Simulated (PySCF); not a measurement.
# Excited-state calculation, with input and output: C5H5F3O

The run: excited-state calculation of C5H5F3O, SMILES O=C1CC(C(F)(F)F)C1. Method and program: TDA PBE/STO-3G, vertical, IEF-PCM acetonitrile (non-equilibrium linear response), core orbitals frozen in the response (PySCF 2.14.0).

The geometry comes from this level: GFN2-xTB. It belongs to a series of runs on one base structure; here: solvent acetonitrile; PBE/STO-3G; 3 states, TDA; grid level 4.

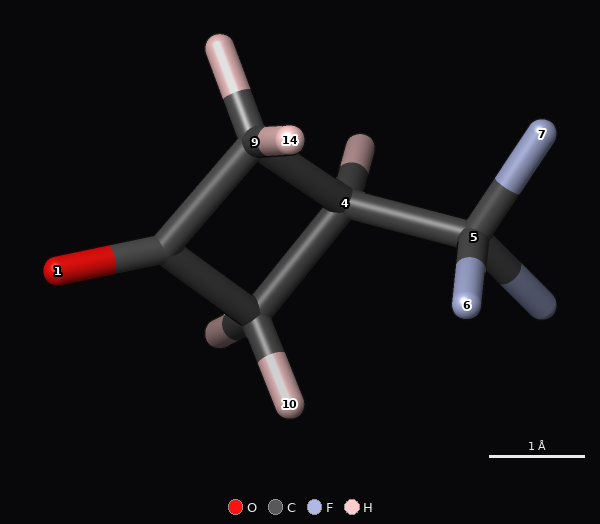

Fig. 1: The input geometry (stick view, seen at an oblique angle; atoms are numbered from 1 in the order of the input). Bond lengths as drawn: C–C 1.51 to 1.54 Å, C–F 1.34 Å, C–H 1.09 Å and C–O 1.19 Å.

The input:
```
{"job": {"kind": "uv", "xc": "PBE", "basis": "STO-3G", "solvent": "acetonitrile", "nstates": 3, "ntriplets": 0, "tda": true, "grid": 4}, "charge": 0, "multiplicity": 1}
O      2.877191     0.150201    -0.196481
C      1.704538    -0.012715    -0.068834
C      0.627928    -0.641732    -0.935328
C     -0.373125    -0.434369     0.220087
C     -1.575864     0.416082    -0.130696
F     -1.236911     1.583084    -0.697871
F     -2.310864     0.716478     0.951218
F     -2.395441    -0.204016    -0.993648
C      0.712629     0.293842     1.038835
H      0.408378    -0.060903    -1.830682
H      0.813429    -1.672755    -1.228697
H     -0.741746    -1.355475     0.672202
H      0.952526    -0.139053     2.007329
H      0.536653     1.360859     1.170399
```

The first line tells a small driver script what to run in PySCF; the rest is the geometry in Å.

Hardware: 1 CPU thread, shared host.

Launched with:
```bash
OMP_NUM_THREADS=1 python <driver script> task.json out
```

What the program printed:
```
coarse grid: 12880 points
cycle   1  E = -559.7236015003  dE =  1.737e+00  |g| = 9.125e-01  |ddm| = 5.135e+00
cycle   2  E = -558.9808525563  dE =  7.427e-01  |g| = 1.906e+00  |ddm| = 3.241e+00
cycle   3  E = -559.9498217739  dE = -9.690e-01  |g| = 3.573e-01  |ddm| = 2.337e+00
cycle   4  E = -559.9847797416  dE = -3.496e-02  |g| = 8.268e-02  |ddm| = 4.970e-01
cycle   5  E = -559.9865969438  dE = -1.817e-03  |g| = 2.300e-02  |ddm| = 1.040e-01
cycle   6  E = -559.9867566737  dE = -1.597e-04  |g| = 2.161e-03  |ddm| = 3.275e-02
cycle   7  E = -559.9867578432  dE = -1.170e-06  |g| = 7.962e-04  |ddm| = 2.906e-03
final grid: 336352 points
cycle   8  E = -559.9055497169  dE =  5.181e-05  |g| = 1.735e-02  |ddm| = 3.171e-02
cycle   9  E = -559.9050986630  dE =  4.511e-04  |g| = 4.357e-02  |ddm| = 6.749e-02
cycle  10  E = -559.9056314092  dE = -5.327e-04  |g| = 3.122e-03  |ddm| = 4.931e-02
cycle  11  E = -559.9056343007  dE = -2.891e-06  |g| = 2.366e-04  |ddm| = 4.064e-03
cycle  12  E = -559.9056343190  dE = -1.830e-08  |g| = 6.184e-05  |ddm| = 4.132e-04
cycle  13  E = -559.9056343201  dE = -1.076e-09  |g| = 1.570e-05  |ddm| = 9.259e-05
cycle  14  E = -559.9056343202  dE = -9.277e-11  |g| = 2.162e-06  |ddm| = 2.640e-05
```

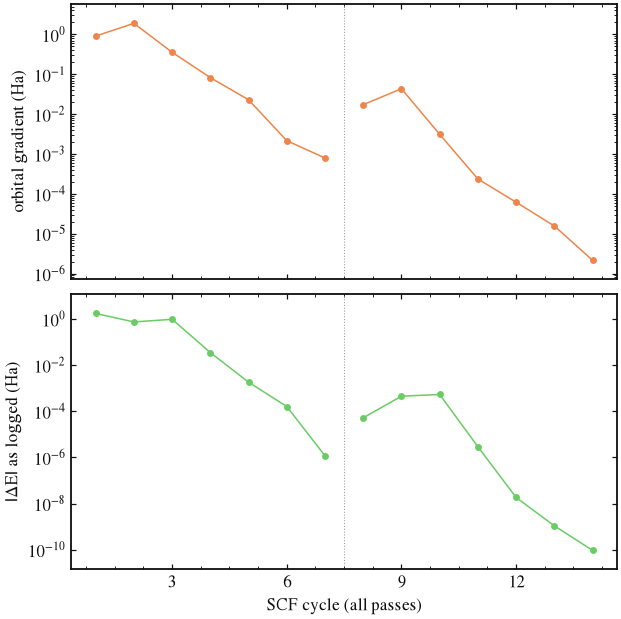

Fig. 2: Convergence of the self-consistent field: orbital gradient and size of the energy change against the SCF cycle. The dotted line marks the change from a coarse to the final integration grid. The first 7 cycles use a coarse grid, the final grid takes over at cycle 8, and the field converges after 14 cycles in all.

```
converged SCF energy = -559.9056343202

Static polarisability (au): isotropic 32.615, principal 26.192 32.563 39.090

Singlet excitations
state   eV       nm        f      main configurations
  1   4.3866    282.6   0.00001   H->L 1.00
  2   4.8031    258.1   0.00000   H-1->L 1.00
  3   4.9206    252.0   0.00394   H-2->L 1.00
```

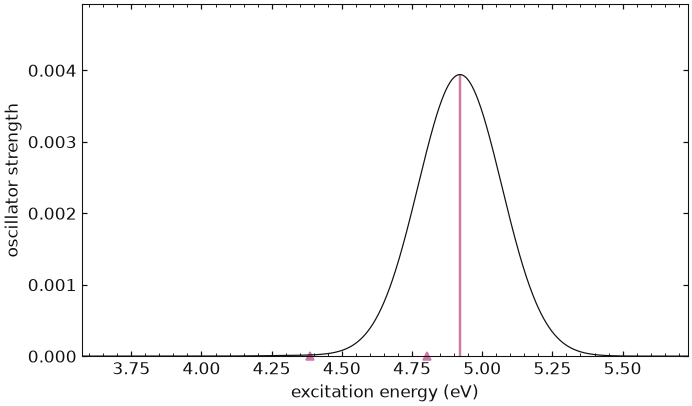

Fig. 3: Computed excitations as sticks (degenerate states added up, dark ones marked on the axis), with a Gaussian envelope of 0.35 eV full width at half maximum, scaled to the tallest. Of the 3 states the lowest lies at 4.39 eV (f = 0.000); the strongest line is at 4.92 eV, or 252 nm (f = 0.004).

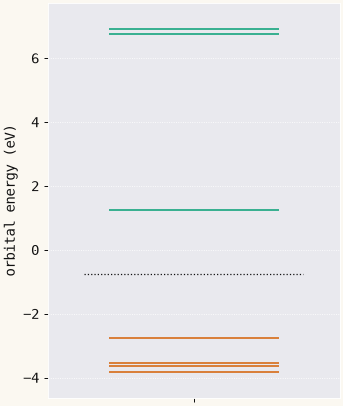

Fig. 4: Orbital energies near the frontier; the dotted line parts filled from empty levels, and levels within 0.02 eV of each other stand side by side. Highest filled −2.75 eV, lowest empty 1.25 eV, 4.00 eV apart.

Summary:

```json
{"quantity": "outcome", "value": "converged"}
{"quantity": "total energy", "value": "−559.905634 hartree"}
{"quantity": "HOMO", "value": "−2.75 eV"}
{"quantity": "LUMO", "value": "1.25 eV"}
{"quantity": "dipole moment", "value": "1.20 D"}
{"quantity": "mean polarisability", "value": "32.62 a.u."}
{"quantity": "lowest excitation", "value": "4.39 eV"}
{"quantity": "wall time", "value": "9 s"}
{"quantity": "peak memory", "value": "0.51 GiB"}
```

Notes:

Settings chosen away from the usual ones: solvent acetonitrile; PBE/STO-3G; 3 states, TDA; grid level 4.

Hardware used: one thread of Intel Xeon Platinum 8488C. The machine was shared with other jobs.
